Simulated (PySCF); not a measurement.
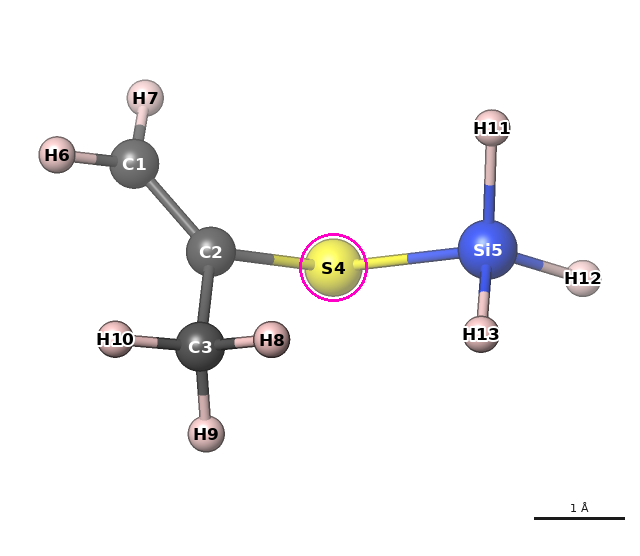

Orthographic view. Distant atoms are faded towards the background colour. Geometry: an image of a reaction path computed with GFN2-xTB, not a minimum.

Question: Name the neighbours of the circled atom.

Answer: The circled atom is S4; it is bonded to C2, Si5.

Question: What is the shortest path along bonds from the circled atom to H10?

Answer: S4–C2–C3–H10, 3 bonds; through space the two are 3.72 Å apart.

Question: Of C1 and H7, which is nearer the viewer?

Answer: C1; the bond to H7 points away from the viewer, so it looks shorter than its 1.08 Å.

Question: Which two atoms are farthest apart in space?

Answer: H6 and H12, 6.20 Å.

Time and hardware: the PBE0/pcSseg-1 NMR shielding run behind this (13 atoms in its input) took 9.2 s on one thread of Arm Neoverse V2, with a peak memory of 0.76 GiB. The host was shared, so the time is rough.
